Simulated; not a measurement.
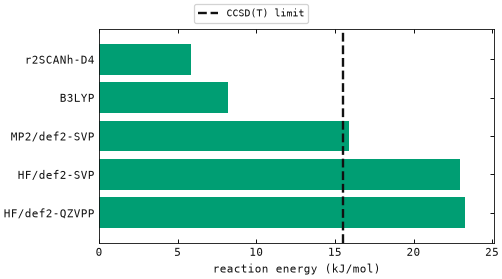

Electronic reaction energy of C₃H₈Se (CC[Se]C) + CHF₃ (FC(F)F) → C₂H₃F₃Se (C[Se]C(F)(F)F) + C₂H₆ (CC) (SMILES in brackets) at several levels (functionals in def2-TZVPP unless a basis is named), isolated molecules at PBE0-D4 triple-zeta geometries, minima by their frequencies, no zero-point or thermal terms. The line is frozen-core CCSD(T) at the basis limit (MP2 extrapolated from triple and quadruple zeta, plus CCSD(T) less MP2 in a smaller set). No dispersion term is added to B3LYP. The distance of MP2/def2-SVP and HF/def2-SVP to the limit includes basis error.

**What do zero-point energy and temperature add?**

Zero-point change −5.4 kJ/mol; at 298.15 K and 1 bar the CCSD(T) limit plus thermal terms gives an enthalpy of reaction of 11.4 and a free energy of 15.3 kJ/mol (harmonic PBE0-D4 modes, ideal gas).

**Give the values.**

```
        level  kJ/mol  less CCSD(T) limit
   r2SCANh-D4     5.8                −9.6
        B3LYP     8.2                −7.3
 MP2/def2-SVP    15.9                 0.4
  HF/def2-SVP    23.0                 7.5
HF/def2-QZVPP    23.3                 7.8
CCSD(T) limit    15.5                 0.0
```

Known limits of this run: no scalar relativity up to krypton; outer-core shells are correlated without core-valence functions, which makes the correlated values less sure; one conformer of each flexible molecule.
